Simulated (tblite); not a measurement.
**C₅H₁₁NO: geometry relaxation**

The run: geometry relaxation of C₅H₁₁NO. Method and program: GFN2-xTB geometry optimisation, gas phase (tblite 0.8.0).

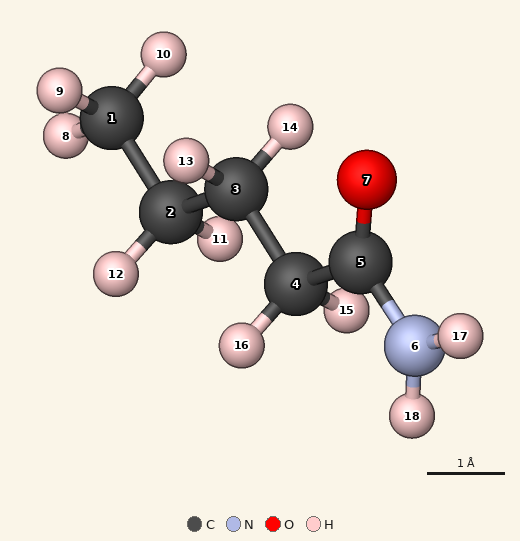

Figure 1. The starting structure (ball-and-stick view, seen at a tilt; atoms are numbered from 1 in the order of the input).

Input:
```
{"job": {"xc": "GFN2-xTB", "basis": "xTB", "kind": "relax"}, "charge": 0, "multiplicity": 1}
C     -2.869700    -0.047700     0.034100
C     -1.493300    -0.225700    -0.562400
C     -0.391100     0.102500     0.469300
C      0.992800    -0.073600    -0.136000
C      2.087100     0.245100     0.872700
N      3.346100     0.091200     0.369900
O      1.904600     0.623800     2.012400
H     -3.634800    -0.286200    -0.706200
H     -3.022900    -0.699700     0.903000
H     -3.039300     0.989800     0.356800
H     -1.386100     0.409000    -1.437300
H     -1.379600    -1.270600    -0.887500
H     -0.518200    -0.530300     1.361700
H     -0.516200     1.141300     0.804000
H      1.117400     0.575300    -1.000800
H      1.125200    -1.118000    -0.441700
H      4.126100     0.299800     0.994400
H      3.543100    -0.219800    -0.570100
```

The first line tells a small driver script what to run in tblite; the rest is the geometry in Å.

Run on 1 CPU thread, shared host.

Launched with:
```bash
OMP_NUM_THREADS=1 python <driver script> task.json out
```

Log:
```
step      E/eV     max force
  0    -634.31040    0.760
  1    -634.33598    0.559
  2    -634.34026    0.398
  3    -634.34299    0.119
  4    -634.34428    0.114
  5    -634.34498    0.105
  6    -634.34550    0.062
  7    -634.34591    0.048
  8    -634.34618    0.042
  9    -634.34636    0.034
 10    -634.34636    0.034
 11    -634.34643    0.029
 12    -634.34659    0.047
 13    -634.34664    0.039
 14    -634.34671    0.041
 15    -634.34678    0.021
 16    -634.34682    0.016
 17    -634.34687    0.017
 18    -634.34691    0.017
 19    -634.34694    0.012
 20    -634.34695    0.009
 21    -634.34696    0.006
 22    -634.34697    0.007
 23    -634.34697    0.009
 24    -634.34698    0.007
 25    -634.34699    0.008
 26    -634.34700    0.010
 27    -634.34701    0.010
 28    -634.34703    0.013
 29    -634.34705    0.010
 30    -634.34707    0.009
 31    -634.34708    0.008
 32    -634.34709    0.007
 33    -634.34710    0.005
 34    -634.34710    0.005
 35    -634.34710    0.004
 36    -634.34711    0.005
 37    -634.34711    0.006
 38    -634.34712    0.005
 39    -634.34712    0.006
 40    -634.34713    0.005
 41    -634.34713    0.003
```

Trajectory as extended XYZ (Å, eV, eV/Å), 12 frames, from step=0 to step=41:
```
18
Properties=species:S:1:pos:R:3:forces:R:3 step=0 energy=-634.31040
C    -2.8697   -0.0477    0.0341   -0.6100   0.2230   0.2580
C    -1.4933   -0.2257   -0.5624    0.4810  -0.3450   0.4760
C    -0.3911    0.1025    0.4693   -0.5870   0.1470  -0.1370
C     0.9928   -0.0736   -0.1360    0.1100  -0.2800   0.4730
C     2.0871    0.2451    0.8727    0.2470   0.2500   0.1930
N     3.3461    0.0912    0.3699    0.2170   0.1000   0.3770
O     1.9046    0.6238    2.0124    0.0250  -0.2370  -0.5610
H    -3.6348   -0.2862   -0.7062    0.0190  -0.0160   0.0670
H    -3.0229   -0.6997    0.9030    0.1110   0.1680  -0.2380
H    -3.0393    0.9898    0.3568    0.1420  -0.3240  -0.0800
H    -1.3861    0.4090   -1.4373    0.0630   0.1210  -0.0980
H    -1.3796   -1.2706   -0.8875    0.0240   0.2080   0.0330
H    -0.5182   -0.5303    1.3617    0.1520   0.1170  -0.3430
H    -0.5162    1.1413    0.8040    0.0750  -0.1940  -0.0770
H     1.1174    0.5753   -1.0008    0.0080  -0.0020  -0.0890
H     1.1252   -1.1180   -0.4417    0.0100   0.1260  -0.1080
H     4.1261    0.2998    0.9944   -0.3830  -0.1440  -0.4050
H     3.5431   -0.2198   -0.5701   -0.1040   0.0830   0.2600
18
Properties=species:S:1:pos:R:3:forces:R:3 step=3 energy=-634.34299
C    -2.8815   -0.0449    0.0376    0.0060  -0.0110  -0.0510
C    -1.4882   -0.2297   -0.5521   -0.0710   0.0060  -0.0110
C    -0.4021    0.1051    0.4663    0.0520   0.0290  -0.0430
C     0.9947   -0.0777   -0.1247   -0.0210  -0.0140  -0.0180
C     2.0943    0.2498    0.8703   -0.0680   0.0260   0.0290
N     3.3478    0.0920    0.3747    0.0110   0.0380   0.1120
O     1.9035    0.6199    2.0049   -0.0070  -0.0030  -0.0080
H    -3.6363   -0.2872   -0.7051   -0.0680  -0.0210  -0.0120
H    -3.0203   -0.6952    0.8974   -0.0030   0.0020   0.0130
H    -3.0349    0.9833    0.3557    0.0340   0.0110   0.0150
H    -1.3836    0.4097   -1.4352    0.0320  -0.0140   0.0870
H    -1.3777   -1.2659   -0.8860    0.0340   0.0350   0.0380
H    -0.5131   -0.5268    1.3500    0.0490  -0.0250  -0.0580
H    -0.5143    1.1372    0.8013    0.0070   0.0250  -0.0210
H     1.1173    0.5713   -0.9993   -0.0060  -0.0830   0.0570
H     1.1259   -1.1149   -0.4460    0.0100   0.0290  -0.0450
H     4.1208    0.2967    0.9859    0.0400  -0.0150  -0.0320
H     3.5389   -0.2163   -0.5595   -0.0320  -0.0140  -0.0510
18
Properties=species:S:1:pos:R:3:forces:R:3 step=7 energy=-634.34591
C    -2.8852   -0.0457    0.0348    0.0120  -0.0060   0.0060
C    -1.4910   -0.2294   -0.5503   -0.0010   0.0110  -0.0100
C    -0.4013    0.1074    0.4630    0.0080  -0.0110   0.0220
C     0.9941   -0.0802   -0.1244    0.0170   0.0140  -0.0120
C     2.0911    0.2514    0.8730    0.0150  -0.0050   0.0420
N     3.3467    0.0938    0.3791   -0.0060   0.0060   0.0090
O     1.8992    0.6213    2.0074   -0.0260   0.0000  -0.0210
H    -3.6448   -0.2893   -0.7052   -0.0010   0.0110   0.0230
H    -3.0208   -0.6940    0.8973   -0.0160  -0.0030   0.0010
H    -3.0304    0.9830    0.3565   -0.0090   0.0000  -0.0100
H    -1.3795    0.4111   -1.4281   -0.0010   0.0210  -0.0190
H    -1.3730   -1.2637   -0.8814    0.0100  -0.0230   0.0010
H    -0.5059   -0.5298    1.3420    0.0090  -0.0090   0.0190
H    -0.5125    1.1401    0.7979    0.0130  -0.0040  -0.0090
H     1.1179    0.5643   -0.9974    0.0200   0.0220  -0.0380
H     1.1276   -1.1138   -0.4524    0.0030  -0.0230  -0.0010
H     4.1271    0.2951    0.9826   -0.0120  -0.0080  -0.0200
H     3.5320   -0.2154   -0.5581   -0.0360   0.0070   0.0160
18
Properties=species:S:1:pos:R:3:forces:R:3 step=11 energy=-634.34643
C    -2.8854   -0.0460    0.0348    0.0120   0.0010   0.0060
C    -1.4908   -0.2292   -0.5507    0.0050  -0.0020   0.0000
C    -0.4004    0.1071    0.4632    0.0110  -0.0100  -0.0080
C     0.9953   -0.0803   -0.1258    0.0070   0.0030  -0.0060
C     2.0907    0.2510    0.8754   -0.0050   0.0020  -0.0240
N     3.3458    0.0946    0.3806   -0.0090   0.0000   0.0080
O     1.8957    0.6223    2.0083   -0.0190  -0.0020   0.0040
H    -3.6470   -0.2889   -0.7034    0.0110   0.0090   0.0130
H    -3.0223   -0.6941    0.8975   -0.0050   0.0000   0.0000
H    -3.0301    0.9830    0.3559   -0.0080  -0.0010  -0.0050
H    -1.3787    0.4132   -1.4279   -0.0070  -0.0060  -0.0020
H    -1.3712   -1.2645   -0.8802    0.0000   0.0040  -0.0070
H    -0.5034   -0.5315    1.3419    0.0050   0.0100   0.0070
H    -0.5109    1.1406    0.7965    0.0130  -0.0180   0.0010
H     1.1198    0.5643   -1.0000    0.0160   0.0030   0.0000
H     1.1283   -1.1149   -0.4538    0.0030   0.0060   0.0090
H     4.1285    0.2942    0.9809   -0.0030  -0.0020  -0.0040
H     3.5273   -0.2147   -0.5570   -0.0280   0.0030   0.0080
18
Properties=species:S:1:pos:R:3:forces:R:3 step=14 energy=-634.34671
C    -2.8840   -0.0458    0.0358    0.0000  -0.0010  -0.0010
C    -1.4899   -0.2295   -0.5506   -0.0100   0.0000  -0.0040
C    -0.3992    0.1060    0.4624    0.0040   0.0040   0.0000
C     0.9960   -0.0799   -0.1268    0.0030   0.0000  -0.0050
C     2.0896    0.2519    0.8749    0.0020  -0.0110  -0.0150
N     3.3447    0.0946    0.3814   -0.0070   0.0020   0.0020
O     1.8928    0.6217    2.0076   -0.0190   0.0140   0.0340
H    -3.6456   -0.2879   -0.7019   -0.0010  -0.0030  -0.0050
H    -3.0228   -0.6941    0.8977    0.0040   0.0000   0.0080
H    -3.0309    0.9831    0.3554    0.0060   0.0060   0.0060
H    -1.3796    0.4126   -1.4284    0.0000   0.0000   0.0020
H    -1.3711   -1.2643   -0.8814    0.0010  -0.0050  -0.0030
H    -0.5024   -0.5303    1.3427    0.0100  -0.0070  -0.0020
H    -0.5091    1.1386    0.7967    0.0050   0.0100   0.0000
H     1.1222    0.5649   -1.0004    0.0050  -0.0010  -0.0050
H     1.1290   -1.1146   -0.4529    0.0100  -0.0070  -0.0060
H     4.1282    0.2939    0.9805    0.0000  -0.0020  -0.0010
H     3.5233   -0.2144   -0.5566   -0.0130   0.0000  -0.0050
18
Properties=species:S:1:pos:R:3:forces:R:3 step=18 energy=-634.34691
C    -2.8835   -0.0456    0.0370    0.0000   0.0000   0.0000
C    -1.4901   -0.2299   -0.5508    0.0080   0.0020   0.0040
C    -0.3978    0.1058    0.4611   -0.0040  -0.0010  -0.0040
C     0.9972   -0.0803   -0.1285   -0.0050  -0.0030   0.0040
C     2.0875    0.2521    0.8765   -0.0090   0.0070   0.0110
N     3.3423    0.0950    0.3828   -0.0010   0.0000   0.0020
O     1.8869    0.6225    2.0089    0.0060  -0.0060  -0.0150
H    -3.6446   -0.2876   -0.7015   -0.0040  -0.0010   0.0050
H    -3.0221   -0.6936    0.8996    0.0040   0.0050  -0.0030
H    -3.0297    0.9839    0.3563    0.0070  -0.0060   0.0020
H    -1.3804    0.4122   -1.4285    0.0000   0.0040   0.0010
H    -1.3711   -1.2647   -0.8829   -0.0030   0.0050   0.0080
H    -0.4988   -0.5308    1.3420    0.0040   0.0000  -0.0130
H    -0.5060    1.1387    0.7964   -0.0010  -0.0060  -0.0090
H     1.1255    0.5649   -1.0020   -0.0020  -0.0080   0.0030
H     1.1321   -1.1155   -0.4536    0.0020   0.0050  -0.0050
H     4.1277    0.2932    0.9797    0.0010  -0.0010  -0.0010
H     3.5162   -0.2138   -0.5564   -0.0020   0.0040   0.0110
18
Properties=species:S:1:pos:R:3:forces:R:3 step=22 energy=-634.34697
C    -2.8833   -0.0456    0.0371    0.0020   0.0010   0.0010
C    -1.4899   -0.2297   -0.5509   -0.0050   0.0000  -0.0050
C    -0.3977    0.1056    0.4603    0.0030  -0.0020  -0.0020
C     0.9971   -0.0807   -0.1286    0.0040   0.0010  -0.0030
C     2.0866    0.2524    0.8770    0.0030  -0.0020  -0.0030
N     3.3415    0.0952    0.3836    0.0000   0.0000   0.0000
O     1.8860    0.6227    2.0091   -0.0030   0.0020   0.0050
H    -3.6451   -0.2878   -0.7007   -0.0010   0.0010   0.0050
H    -3.0214   -0.6930    0.8999    0.0030  -0.0020   0.0020
H    -3.0284    0.9836    0.3568    0.0010   0.0040   0.0010
H    -1.3805    0.4127   -1.4284    0.0000   0.0010  -0.0020
H    -1.3715   -1.2644   -0.8822    0.0000  -0.0030  -0.0010
H    -0.4977   -0.5314    1.3404   -0.0040  -0.0030   0.0020
H    -0.5056    1.1385    0.7951   -0.0020   0.0010  -0.0020
H     1.1258    0.5639   -1.0022   -0.0010   0.0020  -0.0030
H     1.1330   -1.1154   -0.4544   -0.0010  -0.0020   0.0000
H     4.1276    0.2930    0.9797   -0.0010   0.0010   0.0040
H     3.5148   -0.2133   -0.5555    0.0020   0.0010   0.0000
18
Properties=species:S:1:pos:R:3:forces:R:3 step=26 energy=-634.34700
C    -2.8826   -0.0452    0.0379   -0.0020   0.0000   0.0010
C    -1.4902   -0.2298   -0.5520    0.0040  -0.0020   0.0040
C    -0.3974    0.1049    0.4591   -0.0040   0.0020   0.0000
C     0.9977   -0.0808   -0.1295   -0.0050  -0.0020   0.0010
C     2.0863    0.2526    0.8773   -0.0040   0.0000   0.0010
N     3.3413    0.0953    0.3847    0.0010   0.0000   0.0000
O     1.8844    0.6229    2.0094    0.0010  -0.0030  -0.0090
H    -3.6459   -0.2873   -0.6982   -0.0020   0.0010  -0.0010
H    -3.0197   -0.6929    0.9007    0.0050   0.0030   0.0020
H    -3.0271    0.9843    0.3575    0.0020  -0.0010   0.0030
H    -1.3808    0.4131   -1.4292   -0.0020  -0.0070   0.0000
H    -1.3721   -1.2649   -0.8823   -0.0030   0.0020  -0.0090
H    -0.4981   -0.5324    1.3393    0.0000   0.0040  -0.0050
H    -0.5056    1.1379    0.7934    0.0000  -0.0010   0.0030
H     1.1261    0.5638   -1.0032    0.0020  -0.0010   0.0020
H     1.1335   -1.1157   -0.4550    0.0030   0.0010   0.0000
H     4.1272    0.2931    0.9810    0.0000   0.0010   0.0020
H     3.5142   -0.2127   -0.5548    0.0050   0.0020   0.0040
18
Properties=species:S:1:pos:R:3:forces:R:3 step=29 energy=-634.34705
C    -2.8817   -0.0443    0.0397    0.0040  -0.0030  -0.0020
C    -1.4909   -0.2305   -0.5537    0.0050   0.0020   0.0010
C    -0.3974    0.1041    0.4567   -0.0060  -0.0010   0.0000
C     0.9982   -0.0813   -0.1310   -0.0090  -0.0020   0.0020
C     2.0853    0.2524    0.8771   -0.0040   0.0060   0.0000
N     3.3412    0.0956    0.3868    0.0000  -0.0010  -0.0020
O     1.8817    0.6231    2.0086   -0.0030  -0.0010   0.0040
H    -3.6478   -0.2861   -0.6936    0.0010   0.0010   0.0010
H    -3.0152   -0.6921    0.9031   -0.0030   0.0070   0.0020
H    -3.0241    0.9856    0.3595    0.0020  -0.0080   0.0020
H    -1.3818    0.4121   -1.4310   -0.0050  -0.0020  -0.0050
H    -1.3738   -1.2657   -0.8848   -0.0050   0.0050  -0.0010
H    -0.4993   -0.5336    1.3363    0.0060   0.0050   0.0000
H    -0.5060    1.1372    0.7911    0.0020  -0.0060   0.0020
H     1.1266    0.5634   -1.0045    0.0040  -0.0020   0.0010
H     1.1348   -1.1162   -0.4559    0.0010  -0.0010  -0.0030
H     4.1261    0.2937    0.9842    0.0000   0.0020   0.0030
H     3.5153   -0.2112   -0.5526    0.0090  -0.0020  -0.0050
18
Properties=species:S:1:pos:R:3:forces:R:3 step=33 energy=-634.34710
C    -2.8807   -0.0440    0.0408   -0.0030   0.0010   0.0010
C    -1.4913   -0.2308   -0.5551   -0.0030   0.0000  -0.0010
C    -0.3978    0.1034    0.4549    0.0040   0.0000   0.0000
C     0.9979   -0.0819   -0.1319    0.0050   0.0000  -0.0020
C     2.0843    0.2528    0.8769    0.0010  -0.0040   0.0000
N     3.3410    0.0957    0.3881   -0.0010   0.0010   0.0010
O     1.8794    0.6231    2.0083    0.0010   0.0000  -0.0020
H    -3.6490   -0.2852   -0.6904    0.0000  -0.0020  -0.0020
H    -3.0126   -0.6905    0.9053   -0.0040  -0.0020   0.0010
H    -3.0217    0.9856    0.3612    0.0000   0.0040   0.0000
H    -1.3834    0.4112   -1.4330   -0.0030   0.0030   0.0000
H    -1.3756   -1.2657   -0.8868    0.0000  -0.0020   0.0010
H    -0.4992   -0.5339    1.3347    0.0020  -0.0020   0.0020
H    -0.5060    1.1362    0.7901    0.0000   0.0010   0.0000
H     1.1276    0.5629   -1.0052    0.0000   0.0000  -0.0010
H     1.1358   -1.1166   -0.4569   -0.0010   0.0000  -0.0010
H     4.1250    0.2944    0.9868   -0.0040   0.0010   0.0000
H     3.5175   -0.2103   -0.5514    0.0020   0.0010   0.0040
18
Properties=species:S:1:pos:R:3:forces:R:3 step=37 energy=-634.34711
C    -2.8807   -0.0438    0.0416    0.0010   0.0000   0.0000
C    -1.4917   -0.2309   -0.5557    0.0010   0.0000   0.0040
C    -0.3974    0.1030    0.4539   -0.0030   0.0000  -0.0010
C     0.9984   -0.0821   -0.1328   -0.0040  -0.0010  -0.0010
C     2.0840    0.2523    0.8767    0.0000   0.0020  -0.0020
N     3.3409    0.0960    0.3888    0.0030   0.0000   0.0010
O     1.8785    0.6231    2.0078   -0.0010  -0.0010   0.0010
H    -3.6494   -0.2852   -0.6891    0.0010   0.0010   0.0010
H    -3.0123   -0.6901    0.9063   -0.0010   0.0010  -0.0020
H    -3.0206    0.9862    0.3619   -0.0030  -0.0020  -0.0020
H    -1.3848    0.4115   -1.4337   -0.0010  -0.0020   0.0050
H    -1.3764   -1.2660   -0.8874    0.0000   0.0030   0.0010
H    -0.4985   -0.5343    1.3340    0.0010   0.0000  -0.0040
H    -0.5058    1.1357    0.7894    0.0020  -0.0010  -0.0010
H     1.1282    0.5626   -1.0060    0.0010   0.0000  -0.0010
H     1.1361   -1.1168   -0.4577    0.0000  -0.0020  -0.0020
H     4.1239    0.2950    0.9884    0.0030   0.0020   0.0050
H     3.5190   -0.2098   -0.5503    0.0010  -0.0020  -0.0020
18
Properties=species:S:1:pos:R:3:forces:R:3 step=41 energy=-634.34713
C    -2.8809   -0.0436    0.0424   -0.0010  -0.0010   0.0000
C    -1.4923   -0.2311   -0.5554    0.0000   0.0000  -0.0010
C    -0.3971    0.1027    0.4530    0.0020   0.0000   0.0010
C     0.9986   -0.0826   -0.1340    0.0030   0.0000   0.0000
C     2.0838    0.2521    0.8760    0.0010   0.0000   0.0000
N     3.3414    0.0962    0.3896    0.0000   0.0000   0.0010
O     1.8774    0.6227    2.0072   -0.0030  -0.0010  -0.0010
H    -3.6497   -0.2850   -0.6881   -0.0020   0.0020  -0.0010
H    -3.0129   -0.6897    0.9072    0.0000   0.0000   0.0020
H    -3.0203    0.9866    0.3621   -0.0030  -0.0010   0.0010
H    -1.3866    0.4116   -1.4331    0.0030   0.0010  -0.0010
H    -1.3773   -1.2659   -0.8877    0.0000  -0.0010   0.0010
H    -0.4972   -0.5347    1.3329   -0.0010  -0.0010   0.0020
H    -0.5051    1.1354    0.7886    0.0010   0.0010   0.0000
H     1.1292    0.5623   -1.0071   -0.0010  -0.0010  -0.0010
H     1.1362   -1.1173   -0.4589    0.0010   0.0010  -0.0010
H     4.1231    0.2963    0.9908    0.0000   0.0000  -0.0020
H     3.5209   -0.2098   -0.5492    0.0010   0.0000   0.0020
```

Summary:

- outcome: converged
- total energy: −634.3471 eV
- peak memory: 0.18 GiB

The GFN2-xTB geometry optimisation behind this (18 atoms in its input) took 0.22 s of wall time on one thread of Arm Neoverse V1. The machine was shared with other jobs, which can slow a run.
